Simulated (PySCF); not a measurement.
Run report: C₄H₆F₄N₂Ti, geometry relaxation (part 1 of 2)

C₄H₆F₄N₂Ti (cis-Ti(NCMe)2F4), SMILES CC#[N]->[Ti]([F])([F])([F])([F])<-[N]#CC, computed with PBE0-D3(BJ)/def2-SVP geometry optimisation, gas phase (PySCF 2.14.0).

The run did not end well. It belongs to a series of runs on one base structure; here: cis, NCMe.

Figures and captions count atoms from 1; PySCF's output counts them from 0.

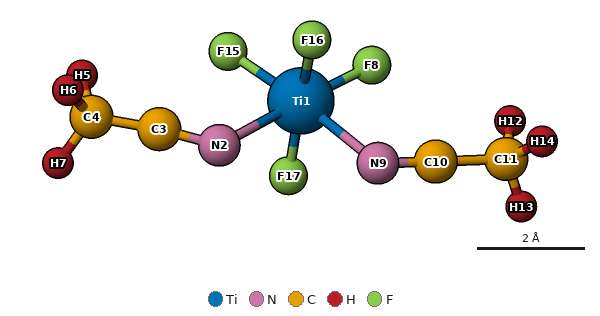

Figure 1. The structure as given in the input (ball-and-stick view, seen at a tilt; atoms are numbered from 1 in the order of the input). Sticks mark near contacts. Bond lengths as drawn: C–C 1.30 to 1.42 Å, C–H 1.02 to 1.19 Å, C–N 1.17 to 1.18 Å, F–Ti 1.61 to 1.85 Å and N–Ti 2.22 to 2.25 Å.

Outcome:

```json
{"quantity": "outcome", "value": "not converged"}
{"quantity": "total energy", "value": "−1513.147347 hartree"}
{"quantity": "dipole moment", "value": "9.01 D"}
{"quantity": "point group", "value": "C1"}
{"quantity": "hardware", "value": "2 CPU threads, shared host"}
{"quantity": "wall time", "value": "6.9 min (CPU time 18 min)"}
{"quantity": "peak memory", "value": "1.1 GiB"}
```

Diagnosis:

The run did not converge. At least one of its steps failed, so the values that rest on that step are not results.

Input:
```
{"job": {"xc": "PBE0", "basis": "def2-SVP", "d3": "d3bj", "grid": 1, "maxiter": 40, "shake": 0.03, "kind": "geom"}, "charge": 0, "multiplicity": 1}
Ti    -0.417770    -0.091170    -0.541750
N     -0.523670     0.134460     1.696550
C     -1.567910     0.068250     2.232950
C     -2.646340    -0.007380     2.952630
H     -3.552340    -0.149390     2.196640
H     -2.922470     0.908670     3.533960
H     -2.705210    -0.884340     3.627190
F     -0.182020    -0.107520    -2.289490
N      1.765850     0.224870    -0.260540
C      2.377960     0.102820    -1.252190
C      3.126740    -0.022820    -2.453460
H      2.472520    -0.105070    -3.293710
H      3.695100    -0.873000    -2.457170
H      3.723670     0.878700    -2.598700
F     -2.224110    -0.210070    -0.484600
F     -0.388470     1.751020    -0.386690
F     -0.060050    -1.618630    -0.161360
```

The first line tells a small driver script what to run in PySCF; the rest is the geometry in Å.

Launched with:
```bash
OMP_NUM_THREADS=2 python <driver script> task.json out
```

What the program printed:
```
step   0  E = -1513.08212124  max force = 0.171375
step   1  E = -1513.12810723  max force = 0.058785
step   2  E = -1513.13531083  max force = 0.014649
step   3  E = -1513.13115286  max force = 0.027854
step   4  E = -1513.13899761  max force = 0.012316
step   5  E = -1513.13936736  max force = 0.004795
step   6  E = -1513.14047034  max force = 0.003841
step   7  E = -1513.14103329  max force = 0.003566
step   8  E = -1513.14231862  max force = 0.009000
step   9  E = -1513.14341291  max force = 0.009120
step  10  E = -1513.14409878  max force = 0.004909
step  11  E = -1513.14457440  max force = 0.003733
step  12  E = -1513.14492954  max force = 0.002750
step  13  E = -1513.14523546  max force = 0.002552
step  14  E = -1513.14544401  max force = 0.001838
step  15  E = -1513.14575508  max force = 0.002161
step  16  E = -1513.14598174  max force = 0.002202
step  17  E = -1513.14637999  max force = 0.001631
step  18  E = -1513.14663751  max force = 0.001581
step  19  E = -1513.14687144  max force = 0.003034
step  20  E = -1513.14700824  max force = 0.003041
step  21  E = -1513.14703387  max force = 0.001401
step  22  E = -1513.14707255  max force = 0.001440
step  23  E = -1513.14711125  max force = 0.001626
step  24  E = -1513.14714705  max force = 0.001472
step  25  E = -1513.14718772  max force = 0.001044
step  26  E = -1513.14721526  max force = 0.000943
step  27  E = -1513.14722386  max force = 0.001039
step  28  E = -1513.14722173  max force = 0.000786
step  29  E = -1513.14722217  max force = 0.000802
step  30  E = -1513.14722831  max force = 0.000649
step  31  E = -1513.14722861  max force = 0.000533
step  32  E = -1513.14723341  max force = 0.000482
step  33  E = -1513.14724279  max force = 0.000456
step  34  E = -1513.14725383  max force = 0.000459
step  35  E = -1513.14726714  max force = 0.000524
step  36  E = -1513.14727819  max force = 0.000621
step  37  E = -1513.14728375  max force = 0.000701
step  38  E = -1513.14729353  max force = 0.000702
step  39  E = -1513.14732297  max force = 0.000678
step  40  E = -1513.14734743  max force = 0.000685
optimisation not converged
```

Trajectory as extended XYZ (Å, eV, eV/Å), 28 of the 41 frames kept, from step=0 to step=40:
```
17
Properties=species:S:1:pos:R:3:forces:R:3 step=0 energy=-41173.06168
Ti   -0.4178   -0.0912   -0.5417   -3.4890   7.3017  -1.9024
N    -0.5237    0.1345    1.6966   -2.1612  -0.2050   1.0310
C    -1.5679    0.0683    2.2330    8.6425   0.7178  -4.0070
C    -2.6463   -0.0074    2.9526   -8.8125  -0.5200   2.7634
H    -3.5523   -0.1494    2.1966    1.5433   0.2269   1.2911
H    -2.9225    0.9087    3.5340    0.4293  -0.3998  -0.3264
H    -2.7052   -0.8843    3.6272    0.2311   0.1775  -0.1352
F    -0.1820   -0.1075   -2.2895    0.1991  -0.2509  -0.0916
N     1.7658    0.2249   -0.2605    1.5466  -0.2726  -1.7262
C     2.3780    0.1028   -1.2522   -1.1858   0.2985   2.2610
C     3.1267   -0.0228   -2.4535   -0.8181   2.4018  -0.0270
H     2.4725   -0.1051   -3.2937   -1.0543   0.0384  -0.7784
H     3.6951   -0.8730   -2.4572    2.0297  -2.5640   0.1892
H     3.7237    0.8787   -2.5987    0.3379   0.1339  -0.0206
F    -2.2241   -0.2101   -0.4846    0.9308  -0.1221   0.0032
F    -0.3885    1.7510   -0.3867    0.1436  -1.0170   0.0251
F    -0.0600   -1.6186   -0.1614    1.4868  -5.9453   1.4508
17
Properties=species:S:1:pos:R:3:forces:R:3 step=1 energy=-41174.31302
Ti   -0.3942   -0.0942   -0.5128   -1.6435   2.4423  -0.8134
N    -0.5352    0.1291    1.7566   -0.6309  -0.1695   0.2992
C    -1.5678    0.0749    2.2820    2.2432   0.2004  -0.3130
C    -2.7738    0.0067    2.9831   -3.0228  -0.1817   0.1792
H    -3.6077   -0.1113    2.2268    0.7016   0.0713   0.4631
H    -3.0302    0.9194    3.5510    0.3713  -0.0686  -0.0937
H    -2.8586   -0.8649    3.6528    0.3047   0.0605  -0.0546
F    -0.1371   -0.1232   -2.2606    0.0006  -0.1541   0.1650
N     1.8400    0.2229   -0.3042    0.4411  -0.2192  -0.2890
C     2.4305    0.1150   -1.2944    0.0475   0.0896   0.4546
C     3.1538    0.0063   -2.5307   -0.1585   0.4196  -0.2441
H     2.4342   -0.0616   -3.3527   -0.2908   0.0185  -0.0602
H     3.7636   -0.8888   -2.5553    0.4133  -0.3778   0.0981
H     3.7579    0.9093   -2.6868    0.1439  -0.0318   0.0169
F    -2.1730   -0.2226   -0.4266    0.6353  -0.0318  -0.1435
F    -0.3124    1.7136   -0.3351   -0.0221  -0.8437  -0.0439
F    -0.0186   -1.7313   -0.1328    0.4662  -1.2239   0.3792
17
Properties=species:S:1:pos:R:3:forces:R:3 step=3 energy=-41174.39590
Ti   -0.5199   -0.0625   -0.6038    0.8635  -1.4056  -0.3635
N    -0.6752    0.0819    1.8047    0.2025   0.1069  -0.4165
C    -1.6527    0.0501    2.4135   -0.7460  -0.0518   0.2570
C    -2.9288    0.0047    3.1241    1.4323   0.0325   0.3212
H    -3.7260   -0.0518    2.4030   -0.6100  -0.0437  -0.5187
H    -3.0061    0.9136    3.7283   -0.2175   0.0935   0.1292
H    -2.9239   -0.8785    3.7735   -0.1811  -0.0517   0.0829
F    -0.1917   -0.1359   -2.3207   -0.1249  -0.2754  -0.1709
N     1.8604    0.2601   -0.3995    0.3917  -0.5028   0.0281
C     2.5223    0.1626   -1.3417    0.1935   0.0819   0.0282
C     3.2876    0.0425   -2.5659   -0.0367  -0.2415   0.0583
H     2.5491   -0.0427   -3.3844    0.2115  -0.0048   0.0438
H     3.9243   -0.8630   -2.5280   -0.2038   0.2160  -0.0756
H     3.9248    0.9254   -2.7195   -0.0730   0.0048  -0.0133
F    -2.2330   -0.2876   -0.5774   -0.6768   0.3202   0.0916
F    -0.1446    1.6323   -0.5569   -0.5967   1.1170   0.5106
F    -0.0951   -1.7518   -0.1892    0.1715   0.6045   0.0079
17
Properties=species:S:1:pos:R:3:forces:R:3 step=4 energy=-41174.60937
Ti   -0.5014   -0.0512   -0.6064    0.2680  -0.6333  -0.1280
N    -0.6880    0.1307    1.7909   -0.1501  -0.1099  -0.0753
C    -1.6675    0.0780    2.4012   -0.1892  -0.0229   0.0680
C    -2.9299    0.0047    3.1224    0.6076   0.0457  -0.0353
H    -3.7424   -0.0951    2.3924   -0.0744  -0.0022  -0.0325
H    -3.0530    0.9214    3.7134   -0.1397   0.0136   0.0294
H    -2.9075   -0.8662    3.7908   -0.1196  -0.0190   0.0234
F    -0.1736   -0.1454   -2.3247   -0.0887   0.1002  -0.0131
N     1.8978    0.2135   -0.4103    0.0855  -0.0893  -0.1311
C     2.5539    0.1265   -1.3583    0.0741   0.0668   0.0852
C     3.3089    0.0184   -2.5886   -0.0098  -0.1223   0.0703
H     2.5746   -0.0305   -3.4096    0.0976  -0.0121   0.0069
H     3.9226   -0.8976   -2.5801   -0.0975   0.0920  -0.0403
H     3.9619    0.8918   -2.7226   -0.0342   0.0183  -0.0132
F    -2.2293   -0.2678   -0.5579   -0.1398   0.0907  -0.0242
F    -0.3429    1.6870   -0.3853   -0.0568   0.1110   0.0627
F    -0.0126   -1.7188   -0.2072   -0.0330   0.4727   0.1471
17
Properties=species:S:1:pos:R:3:forces:R:3 step=6 energy=-41174.64944
Ti   -0.5397   -0.0355   -0.6676   -0.1692  -0.0795   0.0488
N    -0.7407    0.1069    1.7277   -0.1493  -0.0380  -0.0644
C    -1.6908    0.0527    2.3812    0.0438   0.0225   0.1975
C    -2.9013   -0.0159    3.1726   -0.0359  -0.0014  -0.0414
H    -3.7516   -0.1065    2.4810   -0.0280  -0.0057   0.0035
H    -3.0285    0.8952    3.7747    0.0453  -0.0072  -0.0238
H    -2.8867   -0.8929    3.8352    0.0395   0.0061  -0.0186
F    -0.2154   -0.1262   -2.3851    0.0191   0.0485   0.0008
N     1.8759    0.2307   -0.4516   -0.0615  -0.0046  -0.0692
C     2.5669    0.1383   -1.3726    0.0626  -0.0031  -0.0093
C     3.3692    0.0109   -2.5686    0.0160   0.0218   0.0010
H     2.6832   -0.0637   -3.4251   -0.0215   0.0037  -0.0131
H     3.9866   -0.8961   -2.5247    0.0222  -0.0154   0.0145
H     4.0137    0.8914   -2.6966    0.0084  -0.0014  -0.0041
F    -2.2762   -0.2317   -0.6352    0.0676  -0.0061  -0.0431
F    -0.4424    1.7048   -0.4007    0.0875  -0.0109   0.0021
F    -0.0509   -1.6630   -0.1843    0.0533   0.0706   0.0188
17
Properties=species:S:1:pos:R:3:forces:R:3 step=7 energy=-41174.66476
Ti   -0.5560   -0.0291   -0.6875    0.0485  -0.1834   0.1480
N    -0.8084    0.0975    1.7213   -0.1248  -0.0662  -0.0646
C    -1.7411    0.0432    2.3990   -0.0353   0.0128   0.1340
C    -2.9365   -0.0249    3.2169    0.1006   0.0023  -0.0722
H    -3.8072   -0.1181    2.5508    0.0001   0.0004   0.0154
H    -3.0380    0.8884    3.8188   -0.0069   0.0086   0.0074
H    -2.8948   -0.8990    3.8809   -0.0027  -0.0071   0.0074
F    -0.2045   -0.1076   -2.3988   -0.0471   0.0687  -0.0381
N     1.8842    0.2352   -0.4985   -0.0242   0.0114  -0.1061
C     2.5919    0.1462   -1.4075    0.0318  -0.0034   0.0398
C     3.4166    0.0159   -2.5891    0.0118  -0.0087   0.0122
H     2.7459   -0.0722   -3.4573    0.0088   0.0020   0.0014
H     4.0417   -0.8860   -2.5236   -0.0075   0.0127   0.0017
H     4.0586    0.8988   -2.7143   -0.0039   0.0027   0.0000
F    -2.2859   -0.2397   -0.6693   -0.0375  -0.0086  -0.0684
F    -0.4510    1.7007   -0.3776    0.0771   0.0304  -0.0427
F    -0.0440   -1.6501   -0.2040    0.0113   0.1254   0.0248
17
Properties=species:S:1:pos:R:3:forces:R:3 step=9 energy=-41174.72951
Ti   -0.8092    0.0022   -0.9517    0.4690  -0.0796   0.3686
N    -1.3471   -0.0100    1.5062   -0.0794  -0.0279  -0.1503
C    -2.0513   -0.0568    2.4177   -0.0724   0.0132  -0.0015
C    -2.9514   -0.1071    3.5540    0.2078   0.0025  -0.0118
H    -3.9911   -0.1835    3.2108   -0.0355   0.0015  -0.0426
H    -2.8323    0.8063    4.1523   -0.0427   0.0105   0.0523
H    -2.7102   -0.9807    4.1748   -0.0336  -0.0071   0.0449
F    -0.3767    0.0076   -2.6392   -0.1447   0.0222  -0.0815
N     1.7854    0.2731   -0.8730   -0.0294   0.0701  -0.0918
C     2.6720    0.2049   -1.6095    0.0044  -0.0659   0.0531
C     3.7635    0.0710   -2.5543    0.0163  -0.0038   0.0101
H     3.3495   -0.1343   -3.5532    0.0242  -0.0019   0.0255
H     4.4181   -0.7622   -2.2566   -0.0347   0.0263  -0.0301
H     4.3588    0.9938   -2.5978   -0.0227   0.0125   0.0102
F    -2.5202   -0.2562   -1.0453   -0.1921   0.0174  -0.0670
F    -0.6044    1.6723   -0.4669   -0.0215   0.0852  -0.0813
F    -0.1817   -1.5410   -0.4080   -0.0130  -0.0752  -0.0067
17
Properties=species:S:1:pos:R:3:forces:R:3 step=10 energy=-41174.74818
Ti   -0.8903   -0.0140   -1.0130    0.2310   0.0712   0.2525
N    -1.5231   -0.0474    1.4292   -0.0478   0.0040  -0.1494
C    -2.1358   -0.0844    2.4049    0.0663   0.0270  -0.0462
C    -2.9043   -0.1205    3.6311   -0.0366  -0.0143   0.0463
H    -3.9787   -0.1759    3.4008    0.0391   0.0034  -0.0076
H    -2.7112    0.7877    4.2191   -0.0067   0.0028   0.0129
H    -2.6211   -1.0003    4.2258   -0.0056  -0.0002   0.0117
F    -0.4797    0.0078   -2.7054   -0.1182  -0.0225  -0.0264
N     1.7397    0.2608   -0.9993   -0.0621   0.0307  -0.0834
C     2.6755    0.2059   -1.6729    0.0118  -0.0463   0.0621
C     3.8455    0.1044   -2.5229    0.0081   0.0306  -0.0021
H     3.5332   -0.1185   -3.5534   -0.0033  -0.0040   0.0032
H     4.5006   -0.7026   -2.1655    0.0018  -0.0042  -0.0091
H     4.4075    1.0490   -2.5196   -0.0098   0.0058   0.0074
F    -2.6088   -0.2588   -1.1197   -0.0081   0.0365  -0.0629
F    -0.6330    1.6470   -0.5204   -0.0755   0.0147  -0.0233
F    -0.2445   -1.5408   -0.4587    0.0156  -0.1352   0.0143
17
Properties=species:S:1:pos:R:3:forces:R:3 step=12 energy=-41174.77078
Ti   -0.9777   -0.0818   -1.0583   -0.0554   0.1185   0.0645
N    -1.6178   -0.0850    1.3248   -0.0199  -0.0040  -0.0465
C    -2.1267   -0.0947    2.3588    0.1414   0.0380  -0.0585
C    -2.7592   -0.0944    3.6598   -0.1070  -0.0121   0.0804
H    -3.8517   -0.0908    3.5366   -0.0062  -0.0026   0.0120
H    -2.4651    0.7998    4.2282    0.0192  -0.0061  -0.0303
H    -2.4700   -0.9908    4.2269    0.0142   0.0035  -0.0229
F    -0.6511   -0.0714   -2.7693    0.0725  -0.0489   0.0239
N     1.6312    0.2036   -1.1008   -0.1374  -0.0745  -0.0893
C     2.6171    0.1768   -1.6997    0.0246   0.0627   0.0824
C     3.8601    0.1625   -2.4448   -0.0165  -0.0001  -0.0238
H     3.6517   -0.0100   -3.5101   -0.0079   0.0034  -0.0146
H     4.5140   -0.6401   -2.0779    0.0175  -0.0120   0.0133
H     4.3750    1.1273   -2.3344    0.0091  -0.0047  -0.0040
F    -2.7047   -0.2848   -1.1721    0.0635  -0.0112   0.0125
F    -0.7135    1.5913   -0.6043   -0.0262   0.0115   0.0182
F    -0.3400   -1.6181   -0.5031    0.0144  -0.0615  -0.0174
17
Properties=species:S:1:pos:R:3:forces:R:3 step=13 energy=-41174.77911
Ti   -0.9582   -0.1188   -1.0280   -0.0620   0.0800  -0.0521
N    -1.5304   -0.0849    1.3133   -0.0168  -0.0189   0.0102
C    -2.0511   -0.0775    2.3407    0.0547   0.0245   0.0185
C    -2.7128   -0.0594    3.6292   -0.0305  -0.0080   0.0029
H    -3.8018   -0.0405    3.4805   -0.0074  -0.0013   0.0091
H    -2.4153    0.8344    4.1956    0.0093  -0.0014  -0.0122
H    -2.4472   -0.9566    4.2060    0.0076   0.0010  -0.0117
F    -0.6552   -0.1326   -2.7451    0.1041  -0.0321   0.0310
N     1.5856    0.1699   -1.0696   -0.1312  -0.1013  -0.0607
C     2.5694    0.1555   -1.6715    0.0291   0.1069   0.0517
C     3.8010    0.1753   -2.4349   -0.0186  -0.0354  -0.0137
H     3.5704    0.0613   -3.5039    0.0036   0.0056  -0.0035
H     4.4582   -0.6486   -2.1239    0.0036   0.0008   0.0070
H     4.3205    1.1316   -2.2812    0.0123  -0.0039  -0.0078
F    -2.6873   -0.3081   -1.1347    0.0403  -0.0446   0.0479
F    -0.7331    1.5770   -0.6221    0.0214  -0.0029   0.0112
F    -0.3411   -1.6786   -0.4904   -0.0191   0.0309  -0.0276
17
Properties=species:S:1:pos:R:3:forces:R:3 step=15 energy=-41174.79325
Ti   -1.0143   -0.1355   -1.0770    0.1111  -0.0173  -0.0857
N    -1.5490   -0.0889    1.2460    0.0088  -0.0068   0.0501
C    -1.9979   -0.0707    2.3061   -0.0795   0.0030   0.0714
C    -2.5833   -0.0465    3.6330    0.0748  -0.0040  -0.0709
H    -3.6793   -0.0079    3.5555    0.0087   0.0008  -0.0087
H    -2.2293    0.8390    4.1788   -0.0106   0.0048   0.0210
H    -2.2928   -0.9514    4.1847   -0.0084  -0.0026   0.0178
F    -0.6767   -0.1771   -2.7881   -0.0142   0.0188  -0.0103
N     1.4614    0.1486   -1.1281   -0.0009  -0.0405  -0.0108
C     2.4829    0.1652   -1.6625    0.0163   0.0430   0.0126
C     3.7552    0.1948   -2.3566    0.0121  -0.0189   0.0136
H     3.5838    0.1042   -3.4393   -0.0007  -0.0040   0.0107
H     4.3903   -0.6392   -2.0242   -0.0195   0.0123  -0.0106
H     4.2748    1.1426   -2.1568   -0.0071   0.0000  -0.0001
F    -2.7383   -0.3443   -1.1957   -0.0314  -0.0190   0.0343
F    -0.8069    1.5683   -0.6789   -0.0211   0.0067  -0.0279
F    -0.4091   -1.7020   -0.5366   -0.0386   0.0237  -0.0066
17
Properties=species:S:1:pos:R:3:forces:R:3 step=16 energy=-41174.79941
Ti   -1.0616   -0.1405   -1.1250    0.1132  -0.0365  -0.0896
N    -1.5719   -0.0924    1.2079    0.0155   0.0049   0.0553
C    -1.9718   -0.0716    2.2875   -0.0678  -0.0018   0.0437
C    -2.4957   -0.0460    3.6393    0.0555  -0.0034  -0.0580
H    -3.5937    0.0014    3.6113    0.0076   0.0008  -0.0057
H    -2.1109    0.8353    4.1710   -0.0080   0.0042   0.0190
H    -2.1884   -0.9547    4.1754   -0.0066  -0.0019   0.0169
F    -0.7227   -0.1883   -2.8358   -0.0354   0.0293  -0.0089
N     1.3936    0.1416   -1.1706    0.0357  -0.0049  -0.0030
C     2.4375    0.1731   -1.6587    0.0018   0.0026   0.0099
C     3.7387    0.2050   -2.2965    0.0167  -0.0026   0.0144
H     3.6150    0.1161   -3.3857   -0.0014  -0.0039   0.0078
H     4.3573   -0.6304   -1.9377   -0.0149   0.0087  -0.0109
H     4.2507    1.1516   -2.0729   -0.0105   0.0012   0.0013
F    -2.7847   -0.3585   -1.2377   -0.0344  -0.0053   0.0355
F    -0.8598    1.5651   -0.7288   -0.0362   0.0156  -0.0298
F    -0.4600   -1.7073   -0.5826   -0.0309  -0.0069   0.0021
17
Properties=species:S:1:pos:R:3:forces:R:3 step=18 energy=-41174.81726
Ti   -1.1937   -0.1781   -1.2706   -0.0813  -0.0550  -0.0372
N    -1.5379   -0.1058    1.1177    0.0295   0.0196   0.0088
C    -1.8270   -0.0722    2.2322    0.0096   0.0043  -0.0694
C    -2.2091   -0.0277    3.6275   -0.0339  -0.0011   0.0489
H    -3.3019    0.0671    3.7053    0.0057  -0.0015   0.0092
H    -1.7410    0.8353    4.1217    0.0044  -0.0023  -0.0078
H    -1.8939   -0.9497    4.1361    0.0029   0.0009  -0.0025
F    -0.9057   -0.2314   -2.9896    0.0010   0.0258   0.0174
N     1.1948    0.1116   -1.2657    0.0546   0.0798  -0.0045
C     2.2872    0.1871   -1.6239   -0.0090  -0.0813   0.0108
C     3.6547    0.2414   -2.0982    0.0011   0.0309  -0.0011
H     3.6624    0.1801   -3.1958    0.0036   0.0038  -0.0051
H     4.2254   -0.6042   -1.6902    0.0126  -0.0069   0.0048
H     4.1320    1.1819   -1.7897   -0.0045   0.0053   0.0037
F    -2.9181   -0.4213   -1.2969    0.0118   0.0140   0.0176
F    -1.0465    1.5452   -0.9139   -0.0196   0.0138  -0.0025
F    -0.6104   -1.7598   -0.7460    0.0117  -0.0502   0.0089
17
Properties=species:S:1:pos:R:3:forces:R:3 step=19 energy=-41174.82362
Ti   -1.2803   -0.2290   -1.3560   -0.1560  -0.0408   0.0281
N    -1.5192   -0.1270    1.0533    0.0371  -0.0139  -0.0418
C    -1.7391   -0.0789    2.1829    0.0065   0.0313  -0.0462
C    -2.0291   -0.0059    3.5992   -0.0272  -0.0073   0.0635
H    -3.1059    0.1602    3.7476    0.0053  -0.0027   0.0009
H    -1.4754    0.8263    4.0569    0.0028  -0.0027  -0.0138
H    -1.7418   -0.9441    4.0947    0.0014  -0.0004  -0.0074
F    -1.0274   -0.2766   -3.0787    0.0399   0.0018  -0.0018
N     1.0859    0.0822   -1.3197    0.0189   0.0719  -0.0123
C     2.1995    0.1860   -1.5945    0.0181  -0.0616   0.0088
C     3.5982    0.2846   -1.9581   -0.0075   0.0205  -0.0037
H     3.6939    0.2697   -3.0531    0.0016   0.0057  -0.0040
H     4.1528   -0.5672   -1.5408    0.0141  -0.0041   0.0077
H     4.0282    1.2202   -1.5744   -0.0001   0.0059   0.0046
F    -3.0021   -0.4873   -1.3305    0.0157   0.0106   0.0042
F    -1.1696    1.5045   -1.0246    0.0061  -0.0002   0.0112
F    -0.6973   -1.8182   -0.8440    0.0232  -0.0141   0.0021
```

Hardware used: 2 threads of Intel Xeon 6975P-C. The machine was shared with other jobs.
